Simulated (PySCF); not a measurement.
## Electronic structure of C3H3F3O (SMILES O=CCC(F)(F)F) in real space

```xyz
10

O     2.3591    0.7348    0.3685
C     1.1617    0.7703    0.3463
C     0.3028   -0.4718    0.2500
C    -1.0150   -0.2384   -0.4403
F    -0.8358    0.1981   -1.6906
F    -1.7416   -1.3540   -0.4977
F    -1.7388    0.6858    0.2037
H     0.6029    1.7364    0.4262
H     0.0884   -0.8181    1.2750
H     0.8624   -1.2659   -0.2631
```

Geometry: PBE0-D3(BJ)/def2-SVP.

Computed with PySCF, PBE0/def2-SVPD, SCF density, gas phase.

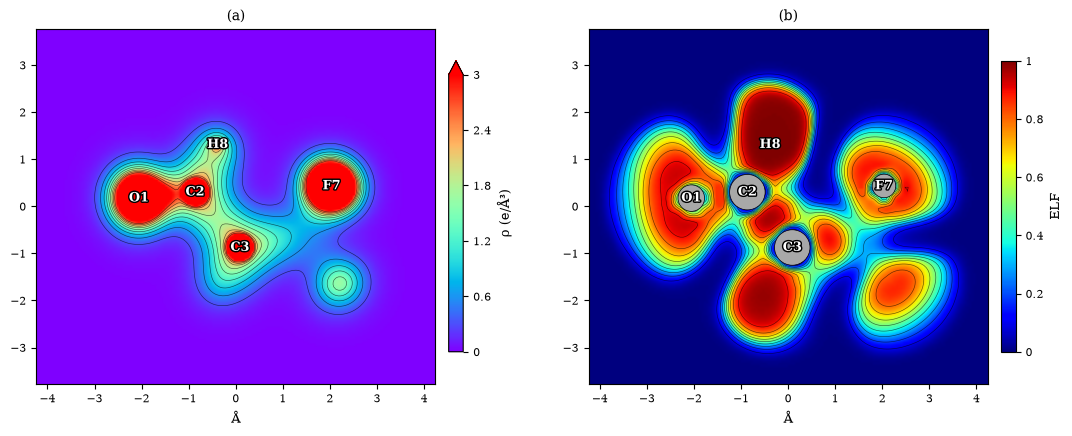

Figure 1. (a) electron density; (b) ELF on the plane of atoms O1, C2 and C3. Grey discs cover the atomic cores in the ELF map.

What does the map show?

The plane passes through O, C, F and H nuclei.
C–O (1.20 Å): ρ is about 3.4 e/Å³ halfway; the ELF peaks at about 0.85 between the atoms: a multiple bond.
C–C (1.51 Å): ρ at the midpoint is about 1.7 e/Å³; the ELF peaks at about 0.95 between the atoms: a shared electron pair.
C–H (1.12 Å): ρ at the midpoint is about 1.9 e/Å³; the ELF climbs to about 1 towards the hydrogen, as it does in any bond to H; a covalent bond by its length.
The ELF also peaks beside F6, O1 and F7, away from the bonds: lone-pair regions.

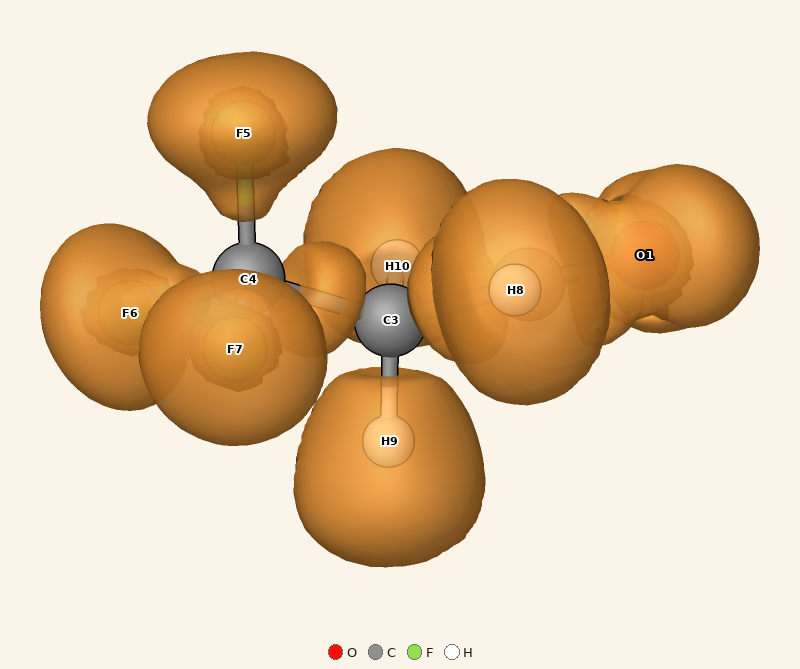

Figure 2. Isosurface of the ELF at 0.75 (orange), seen from one side. Core shells and regions of very low density are left out.

Identify the bonds, lone pairs and shells in this picture.

At this value the surface marks out two regions between bonded C–C atoms (shared pairs), three regions around hydrogen nuclei, three regions on F in which the atom's valence shell and bonds are merged and one region on O in which the atom's valence shell and bonds are merged. Profiles from the grid: C–F (1.33 Å): the ELF peaks at about 0.85 between the atoms; a polar covalent bond.

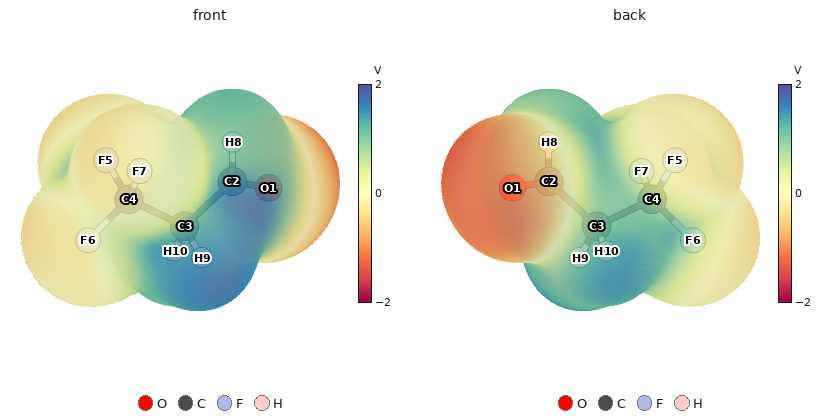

Figure 3. The electrostatic potential painted on the density surface at 0.002 e/bohr³, seen from the front and from behind; the colour scale runs from red (negative) to blue (positive).

Where is the surface potential most negative and most positive?

The most negative region (about −1.3 V) lies over O1, the most positive (about +1.7 V) over C2 and H9. O1 is a likely acceptor of a hydrogen bond.

What dipole moment does the calculation give?

Its dipole moment is 1.39 D.

Cost: the TDDFT PBE0/def2-SVPD run behind this (10 atoms in its input) took 45 s of wall time on one thread of Arm Neoverse N1, with a peak memory of 0.75 GiB. The host was shared with other jobs.
